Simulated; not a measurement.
Ag₂S

```yaml
crystal:
  lattice:
    - [0.00000, -3.09666, -3.09666]
    - [0.00000, -3.09666, 3.09666]
    - [-6.25526, 0.00000, 0.00000]
  atoms:
    - { symbol: S, position: [0.50000, 0.50000, 0.50000] }
    - { symbol: S, position: [0.00000, 0.00000, 0.00000] }
    - { symbol: Ag, position: [0.50000, 0.00000, 0.75000] }
    - { symbol: Ag, position: [0.00000, 0.50000, 0.25000] }
    - { symbol: Ag, position: [0.50000, 0.00000, 0.25000] }
    - { symbol: Ag, position: [0.00000, 0.50000, 0.75000] }
```

Space group I4/mmm; started from the antifluorite prototype, which need not be the ambient phase; changed on purpose from its base cell (uniaxial x strain +1.0%).

Theory: DFT, HSE06, plane waves, PAW.

In a PAW calculation such maps are meaningful between the atoms, not at the nuclei.

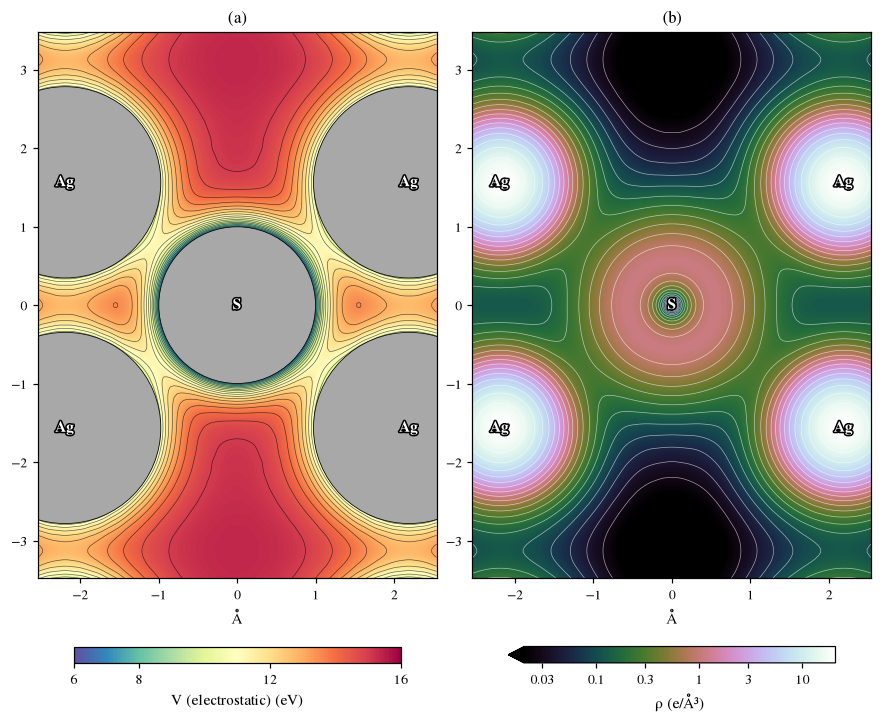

Figure 1. (a) electrostatic potential energy of an electron; (b) valence charge density (pseudo) on the (100) plane of the conventional cell. Grey discs cover the atomic cores in the potential map.

Interpret the plot.

The plane passes through S and Ag nuclei. Ag–S (2.69 Å): ρ at the midpoint is about 0.29 e/Å³. Between the atoms the lowest density in this plane is 0.01 e/Å³. Outside the cores the potential energy rises away from the atoms and is highest about 2.7 Å from the nearest atoms; its zero is arbitrary.

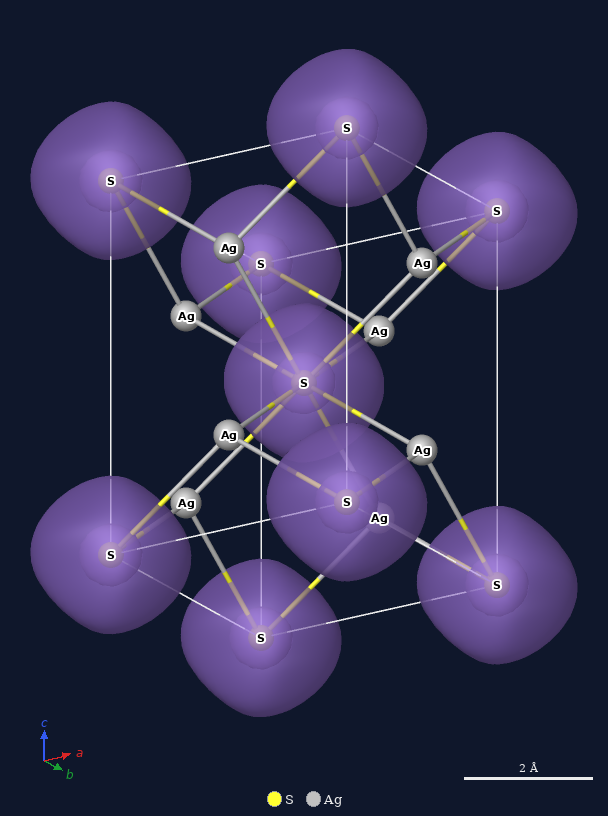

Figure 2. Isosurface of the electron localisation function at 0.6 (purple), seen at an oblique angle. Only the valence region is drawn (cores and ρ < 0.01 e/Å³ removed). Sticks mark near contacts.

Describe the localisation domains.

The ELF exceeds this value in two regions wrapped around S (the valence shell of each), counted in one cell of 6 atoms. Regions shared between cells count once. Along the contacts the grid gives the following. Ag–S (2.69 Å): the ELF peaks at about 0.85 in the valence shell of S, 0.8 Å from its nucleus, and drops to about 0.10 between the two atoms.

Cost: the HSE06 single point behind this (3 atoms in its input) took 2.8 min of wall time on 2 threads of Arm Neoverse N1, with a peak memory of 1.8 GiB. The command was `dft run input.yaml --threads 2 --pin off --max-ram 2211MiB --backend cpu --events-out ev --progress --plain --runs-dir out`. The host was shared, so the time is rough. The program was a development build.
